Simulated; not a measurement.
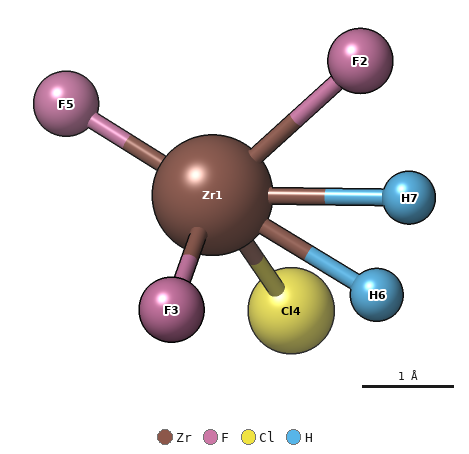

Figure 1. The input geometry (ball-and-stick view, seen at a tilt; atoms are numbered from 1 in the order of the input). Sticks mark near contacts.

Geometry relaxation of ZrH2ClF3 (part 1 of 2)

- system: ZrH2ClF3
- method: RKS PBE0-D4/def2-mTZVP

The input holds or restrains some coordinates. It belongs to a series of runs on one base structure; here: pulled along the bonds that form and break, towards end A. Figures and captions count atoms from 1; the log counts them from 0 in places.

Input:
```yaml
crystal:
  periodic: [false, false, false]
  atoms:
    - { symbol: Zr, position_ang: [0.0, 0.0, 0.0] }
    - { symbol: F, position_ang: [0.0, 0.0, 2.33] }
    - { symbol: F, position_ang: [1.8671, 0.0, -0.6593] }
    - { symbol: Cl, position_ang: [-1.1869, 2.0563, -0.8392] }
    - { symbol: F, position_ang: [-0.9326, -1.6157, -0.6593] }
    - { symbol: H, position_ang: [0.806, 1.8744, 0.6779] }
    - { symbol: H, position_ang: [0.5859, 1.3625, 1.7078] }
basis:
  gaussian: { orbitals: def2-mTZVP }
hamiltonian:
  xc: pbe0
  dispersion: d4
relax:
  f_tol: 0.15
  max_steps: 25
  restrain:
    - { distance: [0, 5], at: 3.05, k: 30.0 }
    - { distance: [6, 1], at: 2.12, k: 30.0 }
    - { distance: [0, 1], at: 1.98, k: 30.0 }
    - { distance: [6, 5], at: 0.66, k: 30.0 }
output:
  orbitals: {}
```

Run as:
```bash
dft run input.yaml --threads 4 --pin off --max-ram 5120MiB --backend cpu --events-out ev --progress --plain --runs-dir out
```

What the program printed:
```
The last accepted step is kept in [file] (removed where the run ends without a failure and the disk answers)
Engine: dft, aarch64-unknown-linux-gnu
Functional definition: PBE0
  parameter a = 0.25
  parameter kappa = 0.804
  parameter beta = 0.06672455060314922
  exchange = (1 - a)*pbe_x(kappa = kappa, mu = beta*pi^2/3) + a*exact_x
  correlation = pbe_c(beta = beta)
1172 factors; integrals over basis functions are off by at most 4.8e-4 eV
mean field evaluation 1: about -21974.3008 eV, gradient 7.0e1 eV
mean field evaluation 2: about -21848.6617 eV, gradient 2.9e2 eV
mean field evaluation 4: about -21981.9868 eV, gradient 1.9e1 eV
mean field evaluation 8: about -21982.6371 eV, gradient 3.8e-1 eV
mean field evaluation 16: about -21982.6374 eV, gradient 4.9e-5 eV
mean field -21982.63738525 eV, -807.8470235413 hartree, gradient 5.0e-5 eV, S^2 0.000000; 0 other end points of the search recorded, 0 dependent functions left out
the calculation of the forces begins
reference -21982.63743323 eV, -807.8470253043 hartree; 29, 29 occupied and 89, 89 virtual orbitals, 1172 factors
relax step   1: F+E_penalty+E_count = -21982.76386138 eV  Δ(F+E_penalty+E_count) = +0.000e0 eV  max|allowed force component| = 3.489e0 eV/Å  E_restraint = 21.83018938 eV  max|allowed force component, restraints' pulls added| = 2.548e1 eV/Å  Δτ_max = 0.0000 Å  (29 SCF iters, accepted)
  distance Zr 0 - H 5 = 2.1500 Å
  distance H 6 - F 1 = 1.6084 Å
  distance Zr 0 - F 1 = 2.3300 Å
  distance H 6 - H 5 = 1.1710 Å
these checks for a lower state are left out or cut short: starts, cluster_reference, orbital_swaps, neighbouring_geometries, increment
1172 factors; integrals over basis functions are off by at most 8.2e-4 eV
mean field -21983.68587763 eV, -807.8855549255 hartree, gradient 2.3e-5 eV, S^2 0.000000; 0 other end points of the search recorded, 0 dependent functions left out
the calculation of the forces begins
reference -21983.68592571 eV, -807.8855566924 hartree; 29, 29 occupied and 89, 89 virtual orbitals, 1172 factors
relax step   2: F+E_penalty+E_count = -21983.81987963 eV  Δ(F+E_penalty+E_count) = -1.056e0 eV  max|allowed force component| = 3.429e0 eV/Å  E_restraint = 9.36833015 eV  max|allowed force component, restraints' pulls added| = 1.550e1 eV/Å  Δτ_max = 0.1949 Å  (38 SCF iters, accepted)
  distance Zr 0 - H 5 = 2.4300 Å
  distance H 6 - F 1 = 1.8070 Å
  distance Zr 0 - F 1 = 2.2350 Å
  distance H 6 - H 5 = 0.9378 Å
these checks for a lower state are left out or cut short: starts, cluster_reference, orbital_swaps, neighbouring_geometries, increment
1172 factors; integrals over basis functions are off by at most 1.4e-3 eV
mean field evaluation 32: about -21984.5023 eV, gradient 2.0e-5 eV
mean field -21984.50225587 eV, -807.9155562725 hartree, gradient 2.2e-5 eV, S^2 0.000000; 0 other end points of the search recorded, 0 dependent functions left out
the calculation of the forces begins
reference -21984.50230268 eV, -807.9155579926 hartree; 29, 29 occupied and 89, 89 virtual orbitals, 1172 factors
relax step   3: F+E_penalty+E_count = -21984.62429066 eV  Δ(F+E_penalty+E_count) = -8.044e-1 eV  max|allowed force component| = 5.068e0 eV/Å  E_restraint = 2.29857192 eV  max|allowed force component, restraints' pulls added| = 7.972e0 eV/Å  Δτ_max = 0.1944 Å  (32 SCF iters, accepted)
  distance Zr 0 - H 5 = 2.6875 Å
  distance H 6 - F 1 = 2.0517 Å
  distance Zr 0 - F 1 = 2.0804 Å
  distance H 6 - H 5 = 0.7440 Å
these checks for a lower state are left out or cut short: starts, cluster_reference, orbital_swaps, neighbouring_geometries, increment
1172 factors; integrals over basis functions are off by at most 1.6e-3 eV
mean field -21985.20357094 eV, -807.9413291257 hartree, gradient 1.6e-5 eV, S^2 0.000000; 0 other end points of the search recorded, 0 dependent functions left out
the calculation of the forces begins
reference -21985.20361586 eV, -807.9413307767 hartree; 29, 29 occupied and 89, 89 virtual orbitals, 1172 factors
relax step   4: F+E_penalty+E_count = -21985.32774580 eV  Δ(F+E_penalty+E_count) = -7.035e-1 eV  max|allowed force component| = 3.465e0 eV/Å  E_restraint = 0.42076964 eV  max|allowed force component, restraints' pulls added| = 2.967e0 eV/Å  Δτ_max = 0.1948 Å  (32 SCF iters, accepted)
  distance Zr 0 - H 5 = 2.8968 Å
  distance H 6 - F 1 = 2.1303 Å
  distance Zr 0 - F 1 = 1.9779 Å
  distance H 6 - H 5 = 0.7269 Å
these checks for a lower state are left out or cut short: starts, cluster_reference, orbital_swaps, neighbouring_geometries, increment
1172 factors; integrals over basis functions are off by at most 1.7e-3 eV
mean field -21985.59117570 eV, -807.9555733381 hartree, gradient 1.3e-5 eV, S^2 0.000000; 0 other end points of the search recorded, 0 dependent functions left out
the calculation of the forces begins
reference -21985.59121853 eV, -807.9555749121 hartree; 29, 29 occupied and 89, 89 virtual orbitals, 1172 factors
relax step   5: F+E_penalty+E_count = -21985.71627969 eV  Δ(F+E_penalty+E_count) = -3.885e-1 eV  max|allowed force component| = 8.924e-1 eV/Å  E_restraint = 0.11838896 eV  max|allowed force component, restraints' pulls added| = 1.120e0 eV/Å  Δτ_max = 0.1948 Å  (31 SCF iters, accepted)
  distance Zr 0 - H 5 = 3.0604 Å
  distance H 6 - F 1 = 2.1583 Å
  distance Zr 0 - F 1 = 1.9303 Å
  distance H 6 - H 5 = 0.7220 Å
these checks for a lower state are left out or cut short: starts, cluster_reference, orbital_swaps, neighbouring_geometries, increment
1172 factors; integrals over basis functions are off by at most 1.8e-3 eV
mean field -21985.58827581 eV, -807.9554667690 hartree, gradient 2.5e-5 eV, S^2 0.000000; 0 other end points of the search recorded, 0 dependent functions left out
the calculation of the forces begins
reference -21985.58831854 eV, -807.9554683393 hartree; 29, 29 occupied and 89, 89 virtual orbitals, 1172 factors
relax step   6: F+E_penalty+E_count = -21985.71195410 eV  Δ(F+E_penalty+E_count) = +4.326e-3 eV  max|allowed force component| = 1.258e0 eV/Å  E_restraint = 0.05288355 eV  max|allowed force component, restraints' pulls added| = 3.915e-1 eV/Å  Δτ_max = 0.1109 Å  (31 SCF iters, accepted)
  distance Zr 0 - H 5 = 3.0457 Å
  distance H 6 - F 1 = 2.1304 Å
  distance Zr 0 - F 1 = 1.9466 Å
  distance H 6 - H 5 = 0.7078 Å
these checks for a lower state are left out or cut short: starts, cluster_reference, orbital_swaps, neighbouring_geometries, increment
1172 factors; integrals over basis functions are off by at most 1.8e-3 eV
mean field -21985.59910835 eV, -807.9558648576 hartree, gradient 1.6e-5 eV, S^2 0.000000; 0 other end points of the search recorded, 0 dependent functions left out
the calculation of the forces begins
reference -21985.59915115 eV, -807.9558664303 hartree; 29, 29 occupied and 89, 89 virtual orbitals, 1172 factors
relax step   7: F+E_penalty+E_count = -21985.72234878 eV  Δ(F+E_penalty+E_count) = -1.039e-2 eV  max|allowed force component| = 1.169e0 eV/Å  E_restraint = 0.05403722 eV  max|allowed force component, restraints' pulls added| = 1.973e-1 eV/Å  Δτ_max = 0.0547 Å  (32 SCF iters, accepted)
  distance Zr 0 - H 5 = 3.0472 Å
  distance H 6 - F 1 = 2.1290 Å
  distance Zr 0 - F 1 = 1.9464 Å
  distance H 6 - H 5 = 0.7088 Å
these checks for a lower state are left out or cut short: starts, cluster_reference, orbital_swaps, neighbouring_geometries, increment
1172 factors; integrals over basis functions are off by at most 1.7e-3 eV
mean field evaluation 64: about -21985.6257 eV, gradient 2.7e-1 eV
mean field -21985.62583540 eV, -807.9568470586 hartree, gradient 2.2e-5 eV, S^2 0.000000; 0 other end points of the search recorded, 0 dependent functions left out
the calculation of the forces begins
reference -21985.62587836 eV, -807.9568486373 hartree; 29, 29 occupied and 89, 89 virtual orbitals, 1172 factors
relax step   8: F+E_penalty+E_count = -21985.74834626 eV  Δ(F+E_penalty+E_count) = -2.600e-2 eV  max|allowed force component| = 9.607e-1 eV/Å  E_restraint = 0.09293412 eV  max|allowed force component, restraints' pulls added| = 1.028e0 eV/Å  Δτ_max = 0.1469 Å  (31 SCF iters, rejected (line search))
  distance Zr 0 - H 5 = 3.0585 Å
  distance H 6 - F 1 = 2.1306 Å
  distance Zr 0 - F 1 = 1.9469 Å
  distance H 6 - H 5 = 0.7301 Å
these checks for a lower state are left out or cut short: starts, cluster_reference, orbital_swaps, neighbouring_geometries, increment
1172 factors; integrals over basis functions are off by at most 1.8e-3 eV
mean field -21985.60484283 eV, -807.9560755957 hartree, gradient 1.6e-5 eV, S^2 0.000000; 0 other end points of the search recorded, 0 dependent functions left out
the calculation of the forces begins
reference -21985.60488562 eV, -807.9560771683 hartree; 29, 29 occupied and 89, 89 virtual orbitals, 1172 factors
relax step   9: F+E_penalty+E_count = -21985.72779519 eV  Δ(F+E_penalty+E_count) = -5.446e-3 eV  max|allowed force component| = 1.094e0 eV/Å  E_restraint = 0.05599086 eV  max|allowed force component, restraints' pulls added| = 3.405e-2 eV/Å  Δτ_max = 0.0497 Å  (31 SCF iters, accepted)
```

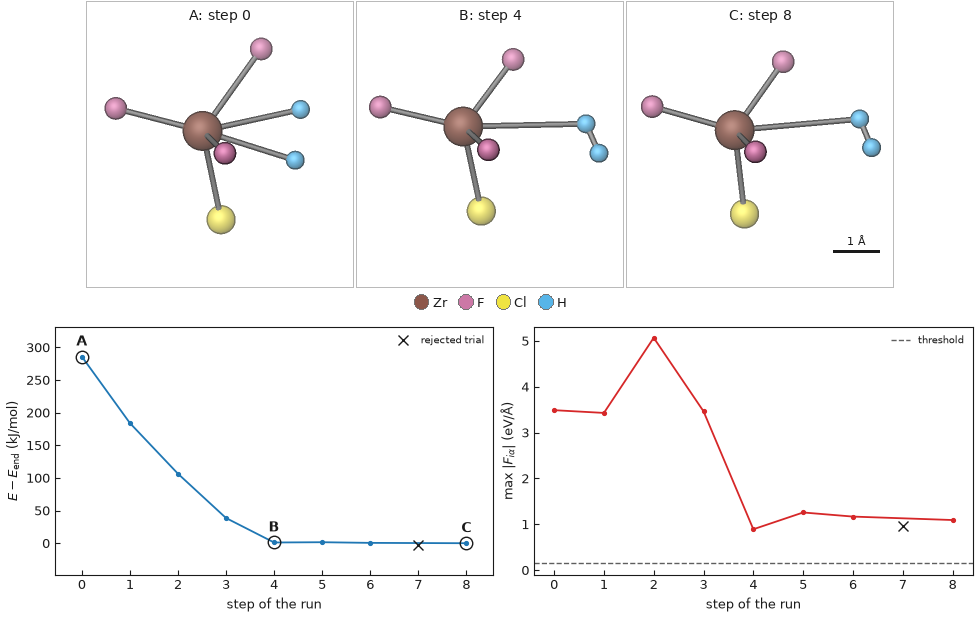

Figure 2. Frames of the restrained relaxation (ball-and-stick view, seen at a tilt) above the curves, on which the letters mark them (the first geometry is step 0 here and step 1 in the log).

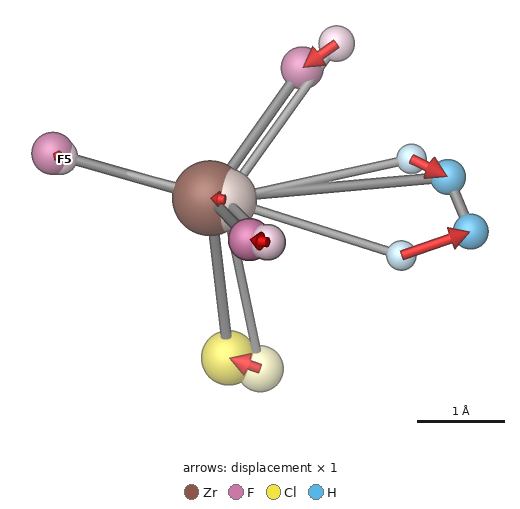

Figure 3. Start (faint) and end (solid) with the displacements as red arrows, at true length (ball-and-stick view, seen at a tilt). The two geometries are laid on each other by the best rigid fit. Over 8 geometry steps the energy falls by 286.0 kJ/mol. The largest force component goes from 3.5 to 1.1 eV/Å. The line search rejected the trial step at point 7 (counted from 0) and went back. The atom that moves furthest after the best rigid fit is H6 (0.85 Å). Largest moves by element: H 0.85 Å, F 0.49 Å, Cl 0.39 Å, Zr 0.18 Å. Among the contacts that change: Zr1–H6 2.150 → 3.049 Å, Zr1–H7 2.262 → 2.788 Å, H6–H7 1.171 → 0.710 Å, Zr1–F2 2.330 → 1.947 Å. New bonds form: H6–H7 (1.17 → 0.71 Å). Bonds break: Zr1–H6 (2.15 → 3.05 Å). Among the angles that change: F2–Zr1–H7 41.0° → 49.7°, F5–Zr1–H7 149.9° → 158.1°, F3–Zr1–H7 90.4° → 83.6°. (Atoms are counted from 1 in the order of the input.)

The PBE0-D4/def2-mTZVP relaxation behind this (7 atoms in its input) took 19 s of wall time on 4 threads of Arm Neoverse V2, with a peak memory of 0.28 GiB. The host was shared, so the time is rough. The program was a development build.
